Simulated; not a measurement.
## Run report: Zn2CdSe, single-point calculation

The run: single-point calculation of Zn2CdSe (P6/mmm, 4 atoms in the cell). Method and program: DFT PBE, scalar-relativistic, plane waves, PAW, no spin polarisation.

The structure was made by a generator, so it may or may not be a known phase. Figures and captions count atoms from 1; the log counts them from 0 in places.

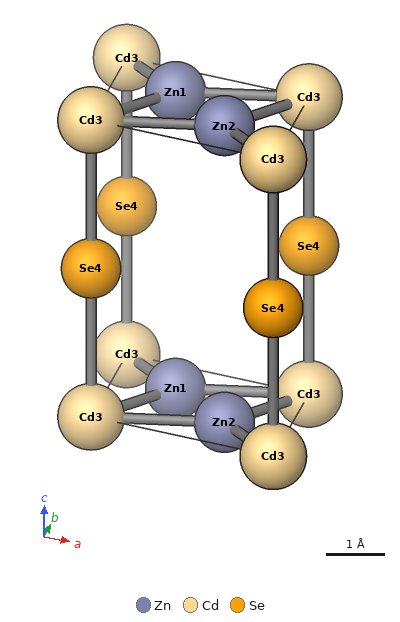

Figure 1. The structure (ball-and-stick view of the cell of the calculation, seen at an oblique angle; atoms are numbered from 1 in the order of the input). An atom can appear more than once, as a periodic image.

## Input
```yaml
crystal:
  lattice:
    - [4.08395404, 0.0, 0.0]
    - [-2.04197702, 3.53680795, 0.0]
    - [0.0, 0.0, 5.38532288]
  atoms:
    - { symbol: Zn, position: [0.33333333, 0.66666667, 0.0] }
    - { symbol: Zn, position: [0.66666667, 0.33333333, 0.0] }
    - { symbol: Cd, position: [0.0, 0.0, 0.0] }
    - { symbol: Se, position: [0.0, 0.0, 0.5] }
basis:
  ecutwfc: 420
kpoints:
  mp_grid: { grid: [6, 6, 4] }
hamiltonian:
  xc: pbe
scf:
  occupations: { method: gaussian, width: 0.1 }
  lower_state_search: "off"
output:
  forces: true
  stress: true
  eigenvalues: true
```

Run on 1 thread of Arm Neoverse V1, 24 GiB of memory available, shared host.

Run as:
```bash
dft run input.yaml --threads 1 --pin off --max-ram 2560MiB --backend cpu --events-out ev --progress --plain --runs-dir out
```

## The program's output
```
Engine: dft, aarch64-unknown-linux-gnu
Pseudopotentials: kind: paw
Pseudopotential: Zn, paw, valence charge 12, recommended cutoff 420 eV (normal), Zn.paw
Pseudopotential: Cd, paw, valence charge 20, recommended cutoff 420 eV (normal), Cd.paw
Pseudopotential: Se, paw, valence charge 16, recommended cutoff 420 eV (normal), Se.paw
Functional definition: PBE
  parameter kappa = 0.804
  parameter beta = 0.06672455060314922
  exchange = pbe_x(kappa = kappa, mu = beta*pi^2/3)
  correlation = pbe_c(beta = beta)
Crystal: 4 atoms, lattice volume = 77.786 Å³
Basis set: ecut = 420 eV, 1553 PW (Γ), exchange–correlation on 60×60×72 points (8 copies of the dense FFT grid, shifted against one another)
Bands: 36, of which v1, the nominal top of the filled ones, is band 30 counted from 1 (29 counted from 0)
Symmetry: 24 space group operations
Space group: P6/mmm (ITA 191), of the structure as read, at distance tolerance 4.3e-5 Å
k-points: 21 of 144
Non-local potential: Zn, projectors of the file, l = 0: 2, l = 1: 2, l = 2: 3, l = 3: 1
Non-local potential: Cd, projectors of the file, l = 0: 3, l = 1: 2, l = 2: 2, l = 3: 1
Non-local potential: Se, projectors of the file, l = 0: 2, l = 1: 2, l = 2: 3, l = 3: 1
PAW form: soft (Blöchl's): semilocal exchange-correlation on the pseudo side does not see the compensation charge
PAW one-centre angular grid: Zn, 590 points (default); XC on 64 Gauss nodes
PAW one-centre angular grid: Cd, 590 points (default); XC on 64 Gauss nodes
PAW one-centre angular grid: Se, 590 points (default); XC on 64 Gauss nodes
Initial density: superposition of atomic densities (neutral atoms: chi_scale 0, normalization atom), corrected by the library's trained network
Initial wavefunctions: pseudopotential atomic-orbital guess
Functional: x = pbe(κ = 0.804, μ = 0.2195149727645171), c = pbe(β = 0.06672455060314922)
SCF iter   1: F=—  HF=-20358.382829 eV  |F-HF|=—  |Δ(HF+E_count)|=         —  Δρ=4.80e-3  dr2=2.12e-2  ethr=1.77e-3  ⟨swp⟩=6.7  Hψ=3173  notcnv=0  defer=4
preconditioner: auto → LDOS  [insulator: Δε(μ)=0.139 eV  Ē_g=12.342 eV  σ=0.100 eV  W_gap=0.52  n_scr=22 (ndim 8)  ℏωp=27.3 eV  f_vac=0.095  D(μ)=1.57/eV (n_scr^D=8)  ε∞_Penn≈5.9  β→1.0]
SCF iter   2: F=—  HF=-20358.379979 eV  |F-HF|=—  |Δ(HF+E_count)|=   2.85e-3  Δρ=3.35e-3  dr2=6.67e-3  ethr=3.54e-5  ⟨swp⟩=2.0  Hψ=1622  notcnv=0  defer=23
SCF iter   3: F=—  HF=-20358.377939 eV  |F-HF|=—  |Δ(HF+E_count)|=   2.04e-3  Δρ=1.80e-3  dr2=1.68e-3  ethr=1.11e-5  ⟨swp⟩=2.0  Hψ=1336  notcnv=0  defer=10
automatic band count: iteration 3 solves 35 bands in place of 36: the levels show a gap, and the empty bands left out lie too high to hold charge; the band table lists the bands solved (type scf.n_extra_bands for more)
SCF iter   4: F=—  HF=-20358.377305 eV  |F-HF|=—  |Δ(HF+E_count)|=   6.34e-4  Δρ=3.40e-4  dr2=9.21e-5  ethr=2.80e-6  ⟨swp⟩=2.0  Hψ=1090  notcnv=0  defer=10
SCF iter   5: F=—  HF=-20358.377263 eV  |F-HF|=—  |Δ(HF+E_count)|=   4.19e-5  Δρ=1.93e-4  dr2=2.40e-5  ethr=1.53e-7  ⟨swp⟩=2.1  Hψ=1354  notcnv=0  defer=10
SCF iter   6: F=—  HF=-20358.377263 eV  |F-HF|=—  |Δ(HF+E_count)|=   8.26e-7  Δρ=7.81e-5  dr2=4.44e-6  ethr=3.99e-8  ⟨swp⟩=2.6  Hψ=1099  notcnv=0  defer=10
SCF iter   7: F=—  HF=-20358.377263 eV  |F-HF|=—  |Δ(HF+E_count)|=   2.03e-7  Δρ=1.61e-5  dr2=1.69e-7  ethr=7.40e-9  ⟨swp⟩=2.0  Hψ=1159  notcnv=0  defer=10
SCF iter   8: F=-20358.377263 eV  HF=-20358.377263 eV  |F-HF|=6.46e-9  |Δ(HF+E_count)|=   6.79e-8  Δρ=2.61e-6  dr2=7.57e-9  ethr=1.67e-10  ⟨swp⟩=6.5  Hψ=3023  notcnv=0
SCF 1 converged in 8 iterations: F = -20358.377263 eV  dr2 = 7.57e-9
  greatest PAW one-centre occupation: 1.000 electrons in one spin orbital (limit 2), on the Cd atom at site 2 (counted from 0), in its partial waves of l = 0
```

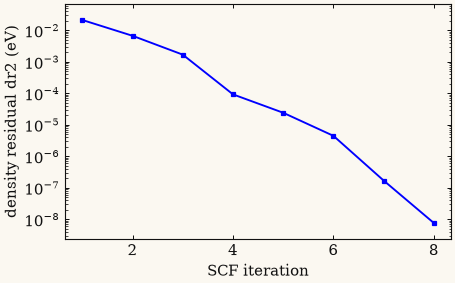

Figure 2. Convergence of the self-consistent field: density residual dr2 against the SCF iteration. The residual falls at every step.

```
SCF converged after 8 iterations
Free energy (F): -20358.377263 eV
Harris-Foulkes:  -20358.377263 eV  (|F-HF|=6.46e-9)
Internal energy: -20358.369159 eV  (E = F + TS)
E sigma→0 (E₀):  -20358.373211 eV
Entropy (-TS):   -0.008104 eV (-2.026 meV/atom)
Fermi energy:    10.249056 eV
--- Per-component energies (eV) ---
  E_band       = -762.969976
  E_kinetic    = 895.253509
  E_local      = -10286.268951  (includes V_loc(G=0)·N_el)
  E_nonlocal   = 655.254767
  E_hartree    = 4749.031319
  E_xc         = -562.625661
  E_vxc        = -433.373219  (∫ρ·V_xc dr)
  E_paw        = -9636.964080  (= ΣΔE_a)
  E_vpaw       = -1091.898947  (= ΣTr[D̂ρ^β])
  E_aug_tail   = -0.001339  (compensation charges beyond the density's cutoff)
  E_ewald      = -6172.048724
  E_smearing   = -0.008104  (= −TS)
  E_closure    = -0.000000  (closes the sum)
  Σ components = -20358.377263   (vs F -20358.377263, Δ=0.00e0)
--- Forces (eV/Å), atoms counted from 1 ---
  atom   1  Zn     0.00000000     0.00000000     0.00000000
  atom   2  Zn     0.00000000    -0.00000000     0.00000000
  atom   3  Cd     0.00000000     0.00000000     0.00000000
  atom   4  Se     0.00000000     0.00000000     0.00000000
  max |Σ_I F_I| component: 2.65e-30 eV/Å
--- Stress (GPa, compression-positive) ---
       40.676002       0.000000       0.000000
       -0.000000      40.676002       0.000000
        0.000000       0.000000       2.417139
  P = ⅓ Tr σ = 27.9230 GPa (279.230 kbar)
--- Band table (eV; the first three rows and the last of 21) ---
  k-point 0: bands = ["-93.3334", "-54.4723", "-54.4723", "-54.2382", "-36.8914", "-36.8503", "-36.8503", "-36.7420", "-36.7420", "-2.4114", "-1.0816", "0.0014", "0.0014", "0.6430", "0.6430", "2.0042", "2.0042", "2.0133", "2.0133", "2.1605", "2.1605", "2.4730", "2.8469", "2.9694", "2.9694", "3.4897", "5.9157", "9.9217", "9.9217", "13.3599", "14.2783", "14.2783", "14.9640", "15.0083", "15.0083"]
  k-point 1: bands = ["-93.3334", "-54.4723", "-54.4723", "-54.2382", "-36.8913", "-36.8503", "-36.8503", "-36.7420", "-36.7420", "-2.2213", "-1.0889", "0.0017", "0.0017", "0.6346", "0.6346", "1.9723", "2.0060", "2.0060", "2.0134", "2.0134", "2.1597", "2.1597", "2.8480", "2.8675", "2.9693", "2.9693", "7.5957", "10.0837", "10.0837", "12.2790", "14.3606", "14.3606", "14.4887", "14.4887", "15.3058"]
  k-point 2: bands = ["-93.3334", "-54.4723", "-54.4723", "-54.2382", "-36.8912", "-36.8503", "-36.8503", "-36.7420", "-36.7420", "-1.9805", "-1.1052", "0.0020", "0.0020", "0.6263", "0.6263", "1.2877", "2.0078", "2.0078", "2.0135", "2.0135", "2.1589", "2.1589", "2.7763", "2.8492", "2.9693", "2.9693", "9.9316", "10.2699", "10.2699", "10.3507", "14.0102", "14.0102", "14.4506", "14.4506", "15.4112"]
  k-point 20: bands = ["-93.3333", "-54.4728", "-54.4728", "-54.2381", "-36.8911", "-36.8503", "-36.8503", "-36.7419", "-36.7419", "-1.5891", "-0.6625", "-0.6625", "0.0221", "0.4800", "0.4800", "1.5206", "2.0283", "2.5253", "2.5253", "2.6913", "2.6913", "2.8742", "2.9650", "2.9650", "3.0624", "4.4678", "5.3887", "5.3887", "8.3370", "8.3370", "11.7824", "15.0778", "15.0778", "15.3814", "19.4194"]
```

## Summary

```tsv
quantity	value
outcome	converged
space group (tolerance 0.01 Å)	P6/mmm (191)
electrons treated	60
free energy	−20358.3773 eV
Fermi energy	10.249 eV
gap on the k-point mesh	none (metallic)
pressure	27.92 GPa
largest force (length of the vector)	under 0.001 eV/Å
wall time	3.9 s
peak memory	0.37 GiB
```
